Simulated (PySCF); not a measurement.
```xyz
3
charge 0, multiplicity 1
F    -1.1329   -0.3254    0.0137
C    -0.1952    0.5511   -0.0562
Cl    1.3117   -0.3229    0.0225
```

Work out the structure from the coordinates.

The molecule is CClF. SMILES: `F[C]Cl`. Among its groups: C–F bond, C–Cl bond. The point group is Cs. Coordination: 1 C bent.

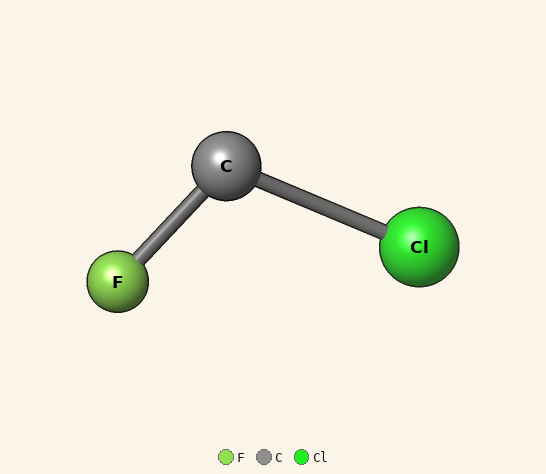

Simulated data, not a measurement (program: PySCF).

Cost: the TDDFT PBE0/aug-cc-pVTZ run behind this (3 atoms in its input) took 3.3 s of wall time on one thread of Arm Neoverse V2, with a peak memory of 0.43 GiB. The host was shared with other jobs, which can slow a run.
